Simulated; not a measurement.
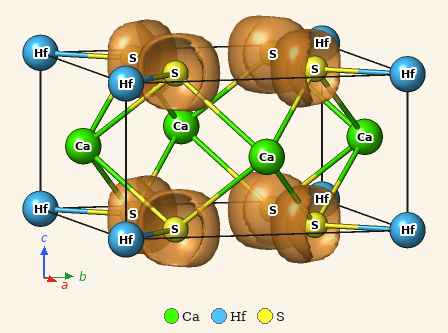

Ca$_{2}$HfS$_{4}$. Isosurface of the electron localisation function at 0.85 (orange), seen slightly off an axis. Core shells and regions of very low density are left out. Sticks mark near contacts.

Space group P4/mmm; a cell that goes back to a database of computed crystals (as listed there, or changed since), not necessarily the ambient phase; started from the K2PdCl4-123 prototype, which need not be the ambient phase.

The calculation used DFT, r2SCAN+rVV10, plane waves, PAW.

Core electrons are frozen (PAW), and the valence fields are smoothed inside the atomic spheres.

**Describe the localisation domains.**

The surface consists of four regions wrapped around S (the valence shell of each), counted in one cell of 7 atoms. Any copies at cell faces, edges or corners count once. Profiles from the grid: Hf–S (2.43 Å): the ELF peaks at about 0.85 in the valence shell of S, 0.8 Å from its nucleus, and is about 0.40 at the midpoint. Ca–S (3.01 Å): the ELF peaks at about 0.85 in the valence shell of S, 0.9 Å from its nucleus, and is about 0.25 at the midpoint; a largely ionic contact.

The r2SCAN+rVV10 relaxation behind this (7 atoms in its input) took 46 s of wall time on 4 threads of Arm Neoverse V2, with a peak memory of 1.1 GiB. Launch command: `dft run input.yaml --threads 4 --pin off --max-ram 4608MiB --backend cpu --events-out ev --progress --plain --runs-dir out`. The host was shared with other jobs. The program was a development build.
